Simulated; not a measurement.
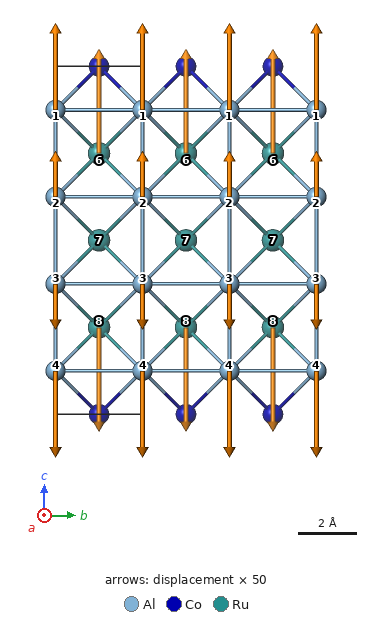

A relaxation of crystalline Al₄CoRu₃ (a generated structure, set up in P4/mmm) (coarse preliminary run). The starting structure is drawn; orange arrows show the displacements (the part carried along by the change of the cell is left out), magnified 50 times.

A ball-and-stick model of the cell of the calculation, repeated 1 × 3 × 1 with one cell outlined, seen along the a axis.

Level of theory: DFT PBE, scalar-relativistic, plane waves, PAW.

Input
```yaml
crystal:
  lattice:
    - [3.04610194, 0.0, 0.0]
    - [0.0, 3.04610194, 0.0]
    - [0.0, 0.0, 12.18440775]
  atoms:
    - { symbol: Al, position: [0.0, 0.0, 0.875] }
    - { symbol: Al, position: [0.0, 0.0, 0.625] }
    - { symbol: Al, position: [0.0, 0.0, 0.375] }
    - { symbol: Al, position: [0.0, 0.0, 0.125] }
    - { symbol: Co, position: [0.5, 0.5, 0.0], spin: 3.0 }
    - { symbol: Ru, position: [0.5, 0.5, 0.75] }
    - { symbol: Ru, position: [0.5, 0.5, 0.5] }
    - { symbol: Ru, position: [0.5, 0.5, 0.25] }
basis:
  ecutwfc: 420
kpoints:
  mp_grid: { grid: [6, 6, 2] }
hamiltonian:
  xc: pbe
scf:
  occupations: { method: gaussian, width: 0.1 }
  lower_state_search: "off"
output:
  forces: true
  stress: true
  eigenvalues: true
  populations: true
magnetization:
  spin_polarized: true
relax:
  adjacent_minimum: "off"
  f_tol: 0.04
  max_steps: 70
  cell: { stress_tol: 0.4 }
```

Command:
```bash
dft run input.yaml --threads 1 --pin off --max-ram 2560MiB --backend cpu --events-out ev --progress --plain --runs-dir out
```

Question: What did the optimiser do to the structure, and how much energy did it gain?

Answer: The largest moves relative to the cell, 0.073 Å, are those of Ru6 and Ru8. Ru6 goes along +c. By element the largest moves are Ru 0.073 Å, Al 0.061 Å. Co stays in place. The drawn cell changes as follows: a = b 3.046 → 2.982 Å (−2.1 %), c 12.184 → 11.804 Å (−3.1 %); the volume changes by −7.1 %. Some distances before and after: Al1–Al4 3.046 → 2.829 Å, Co5–Ru6 3.046 → 2.878 Å, Al1–Co5 2.638 → 2.539 Å, Al1–Ru6 2.638 → 2.567 Å. The space group stays P4/mmm (No. 123). Over 3 accepted moves (4 points after the start) the energy falls by 45.7 meV per atom. Largest force component: 0.39 eV/Å at the start, 0.025 eV/Å at the end. Pressure: −11.86 GPa at the start and 0.01 GPa at the end. The SCF was repeated once at an unchanged geometry on a basis and grid sized afresh for the cell, which shifted the energy by 0.4 meV per atom at most. The program noted that the starting moments weren't kept. Cost: 5.4 min on 1 thread of Intel(R) Xeon(R) Processor @ 2.50GHz (Skylake/Cascade Lake), with other jobs on the host, peak memory 0.56 GiB.
